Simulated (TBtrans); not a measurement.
# Transmission: two Pb atoms in a Pt chain

The transmission of two Pb atoms in a Pt chain, at zero bias (PBE in SIESTA and TBtrans, DZP basis). The grey steps count the channels that the perfect lead has open at each energy, the most that could pass. The atoms stand where they were built, without relaxation. Spin–orbit coupling is left out, which changes the bands of Pb strongly. Both spins are treated alike.

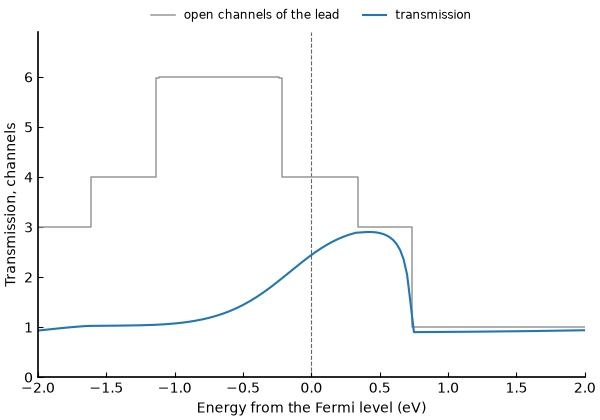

At the Fermi level the lead offers four channels for each spin, of which 2.44 get through. That makes a conductance of 2.44 G₀ (G₀ = 2e²/h). The leads are straight, evenly spaced chains, which a free chain of such atoms needn't be.

Unless a measurement is named, the values are calculated.

The run (TBtrans, transmission, PBE, Pt6Pb, 14 atoms, k-mesh 1×1×2, basis DZP, transverse mesh 1×1) took 4.3 s on 2 MPI ranks of Arm Neoverse V2, shared host. The earlier runs whose files it reads are not counted.
